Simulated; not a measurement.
**What do other settings change for generalised stacking fault on (112) of a Nb-Li solid solution (54 atoms)?**

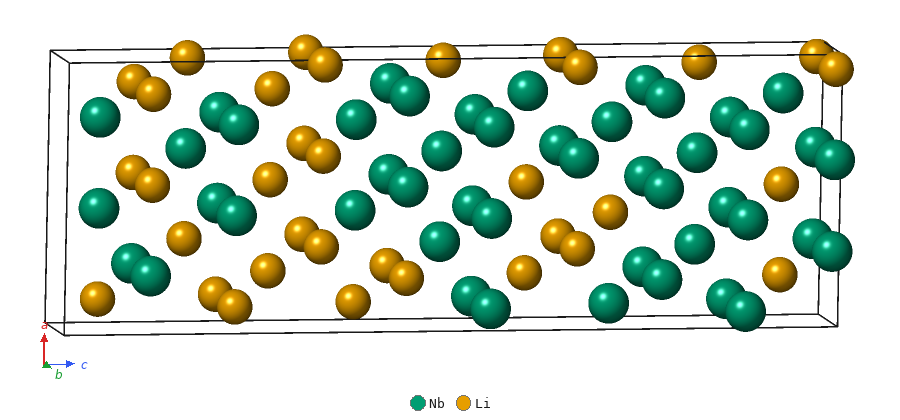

The cell (niobium teal, lithium orange). Some periodic images of atoms are drawn too.

The cell holds 54 atoms: 30 Nb and 24 Li. Cell: a = 8.820 Å, b = 4.801 Å, c = 25.152 Å, α = 90.0°, β = 88.9°, γ = 90.0°. It derives from Nb and Li. Bcc Nb lattice (a = 3.3949 Å, the value set for the mixture), cell with z along [112], 3 x 1 x 3 periods; the third cell vector is tilted by 0.167 of 1/2<111> (its sense, twinning or antitwinning, isn't checked) and lengthened by 0.2 Å, so the cell holds one fault; displaced by a Gaussian of 0.01 Å; 24 of 54 Nb sites given to Li at random (lattice constant by Vegard's rule between Nb and Li).

Geometry: as built.

Reference run: Kohn-Sham DFT, PBE, PAW (set soft_2), plane waves, cutoff 420 eV, k-mesh 2×4×1, methfessel-paxton smearing of 0.15 eV.

| Quantity | Value |
| --- | --- |
| r.m.s. force component | 0.5259 eV/Å |
| pressure | -10.53 GPa |
| spacing of highest filled and lowest empty level | 0.0127 eV |
| SCF cycles | 9 |
| time | 39 s on 8 threads of Intel Xeon Platinum 8175M at 2.50GHz (Skylake/Cascade Lake), shared host |

Q: Estimate how much each variant changes the results, and its time and memory.
- support functions high
- cutoff 600 eV
- cutoff 200 eV
- dispersion D3(BJ)+ATM
- functional PBEsol
- accuracy high

Each row is set against the plane-wave reference (Kohn-Sham DFT, PBE, PAW (set soft_2), plane waves; r.m.s. force component 0.526 eV/Å). Energies are set beside the reference only for runs with its functional, potentials and electron count. The program adds a Pulay correction for the finite basis to its stress, so pressure follows the cutoff otherwise than in a code without one. Times are for 8 threads of Intel Xeon Platinum 8175M at 2.50GHz (Skylake/Cascade Lake), shared host. The reference's time includes the DOS and grids, which some other runs skip.

```
                   run  Δ force, r.m.s. (meV/Å)  share of r.m.s. force (%)  Δ energy (meV/atom)  Δ pressure (GPa)  cycles     time  host memory (GiB)
             reference                        -                          -                    -                 -       9     39 s                5.7
support functions high                    0.108                     0.0205               -0.414           -0.0022      22  3.6 min                3.8
         cutoff 600 eV                    0.048                     0.0092               -0.394           -0.0019       9     57 s                9.0
         cutoff 200 eV                      100                       19.0                 1384              1.90       9     15 s                2.4
 dispersion D3(BJ)+ATM                     8.87                       1.69                    -             -2.93       9     36 s                5.7
     functional PBEsol                     66.3                       12.6                    -             -2.41       9     36 s                5.7
         accuracy high                    0.009                     0.0017                    0                 0      12     41 s                5.8
```

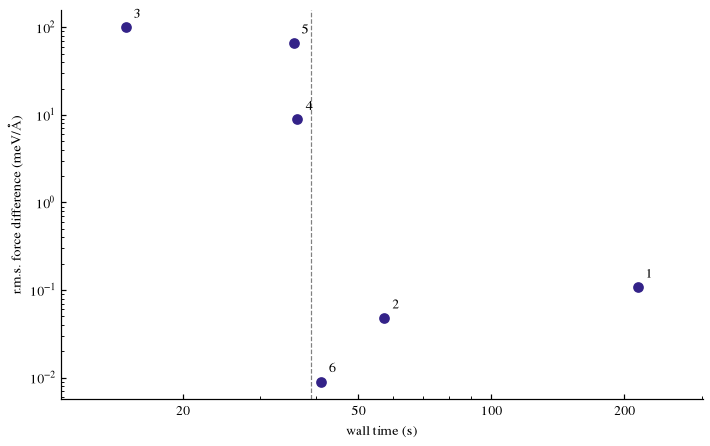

Force difference from the reference against wall time; the dashed line marks the reference's time. Points: 1 support functions high; 2 cutoff 600 eV; 3 cutoff 200 eV; 4 dispersion D3(BJ)+ATM; 5 functional PBEsol; 6 accuracy high.

Among the changes of functional, dispersion, potentials or spin set against this reference, functional PBEsol moves the forces most, by 66 meV/Å r.m.s. (13 %). Among numerical settings the force difference runs from 0.009 meV/Å (accuracy high) to 100 meV/Å (cutoff 200 eV). At 54 atoms the run with support functions high takes roughly 5.5 times the time of plane waves (whose run also made extra analyses, so the like-for-like ratio is larger), in 22 SCF cycles against 9. Differences between support functions and plane waves include what basis error the plane-wave run still has. The cell is under 6 Å thick along one periodic direction, so every atom has periodic images of itself close by, which move with it and show among its neighbours and in g(r).

[Logs are printed without paths, hosts, clocks, repeated set-up lines and the standing remarks that a program may print on its own settings, such as how far it seeks lower states.]

[Hosts, paths, dates, database ids (printed as entryN), source tags and the programs' standing remarks are cut or masked in the printed files.]
